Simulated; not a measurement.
# Electron bands of 1T-SnS₂ monolayer

1T-SnS₂ monolayer, with a = 3.666 Å in the plane. The plot shows bands calculated with the PBE functional (a plane-wave cutoff of 420 eV and 18 × 18 × 1 k-points). Zero is the top of the valence band.

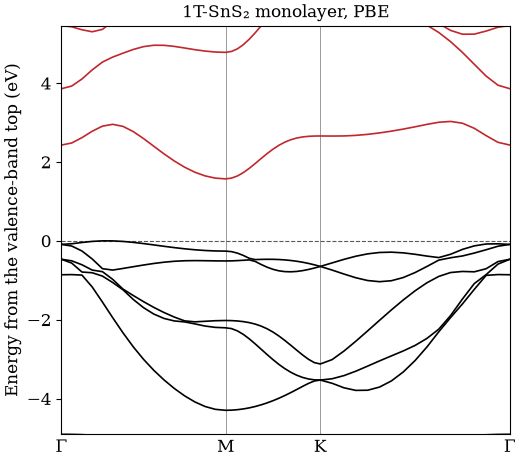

On the lines shown, the highest filled state is between Γ and M (about 25 % of the way from Γ), the lowest empty one at M. The gap between them is 1.57 eV and indirect; the smallest vertical gap is 1.83 eV, at M. The top valence bands (5 of them) reach down to −4.3 eV. Gaps from PBE tend to fall short of measured ones, often by a third or more. Spin–orbit coupling is left out.

| point | highest filled (eV) | lowest empty (eV) | difference (eV) |
| --- | --- | --- | --- |
| Γ | −0.09 | 2.43 | 2.52 |
| M | −0.26 | 1.57 | 1.83 |
| K | −0.65 | 2.66 | 3.31 |

Run time: 3.8 s on 2 threads of AMD EPYC 9R45 (Zen 5), shared host (SCF, bands and DOS, PBE-D3(BJ), SnS2, 3 atoms, k-mesh 18×18×1, cutoff 420 eV).
